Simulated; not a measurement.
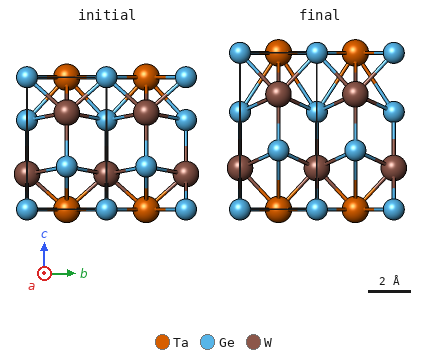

The structure of crystalline TaGe3W2 (a generated structure, set up in P-4m2) (coarse preliminary run) before (left) and after (right) a relaxation, at one scale.

The picture is a ball-and-stick view of the cell of the calculation, repeated 1 × 2 × 1 with one cell outlined, seen along the a axis.

The calculation used DFT PBE, scalar-relativistic, plane waves, PAW. Set-up: plane-wave cutoff 420 eV; k-point mesh 4 × 4 × 4; occupations gaussian; smearing width 0.1 eV; no spin polarisation; cell and atoms relaxed; force threshold 0.04 eV/Å; at most 70 steps.

**Summarise the run.**

The energy falls by 1.481 eV per cell of the calculation in 7 accepted moves (9 points after the start). Largest force component: 3.5 eV/Å at the start, 0.023 eV/Å at the end. Pressure: 24.60 GPa at the start and −0.27 GPa at the end. The SCF was repeated twice at an unchanged geometry on a basis and grid sized afresh for the cell, which shifted the energy by 33.5 meV per cell of the calculation at most. The largest moves relative to the cell, 0.40 Å, are those of Ge atoms. Largest moves by element: Ge 0.40 Å, W 0.02 Å. Ta stays in place. The volume changes by +10.8 %, with a = b 3.839 → 3.714 Å (−3.3 %), c 6.387 → 7.564 Å (+18.4 %). Some distances before and after: Ge–Ta 2.824 → 3.405 Å, Ge–W 2.568 → 2.729 Å, Ta–W 2.568 → 2.729 Å, Ge–W 2.609 → 2.710 Å. The space group stays P-4m2 (No. 115). Cost: 87 s on 1 thread of Arm Neoverse V2 (shared host), peak memory 0.39 GiB.

Limits of the set-up: the k-point mesh may be coarse for a cell with partly filled bands.
